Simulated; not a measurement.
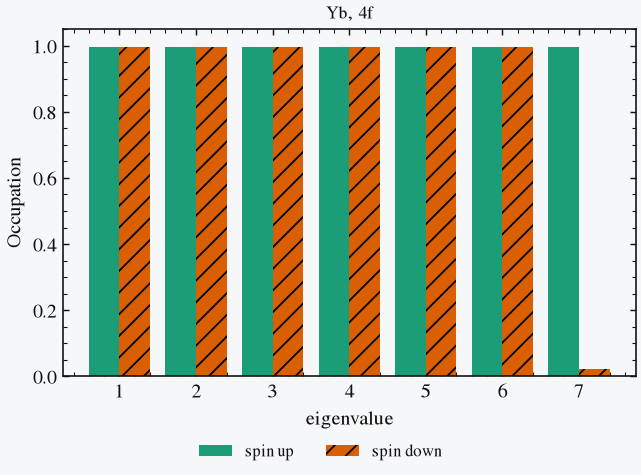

Eigenvalues of the local occupation matrix of the f shell (Löwdin-orthogonalised atomic projectors).

Calculation on YbN, space group F-43m, 2 atoms in the cell, zincblende type.

Computed with an electronic-structure code: DFT HSE06, scalar-relativistic, plane waves, PAW, spin-polarised, 6×6×6 k mesh, 420 eV cutoff, Gaussian smearing of 0.05 eV.

How many states of the shell are filled, counting eigenvalues over 0.6?

Counting eigenvalues over 0.6 as filled, Yb has 13 filled f states (f¹³), 7 up and 6 down; the eigenvalues sum to 13.0.

The structure was built from a prototype or by substitution, so it need not be a known phase. Spin-orbit coupling is left out, which matters for Yb. Open shells can settle in several states, and this one need not be the lowest.

Run time: the HSE06 single point behind this (2 atoms in its input) took 79 s of wall time on 2 threads of Arm Neoverse V2, with a peak memory of 1.2 GiB. The host was shared, so the time is rough. The program was a development build.
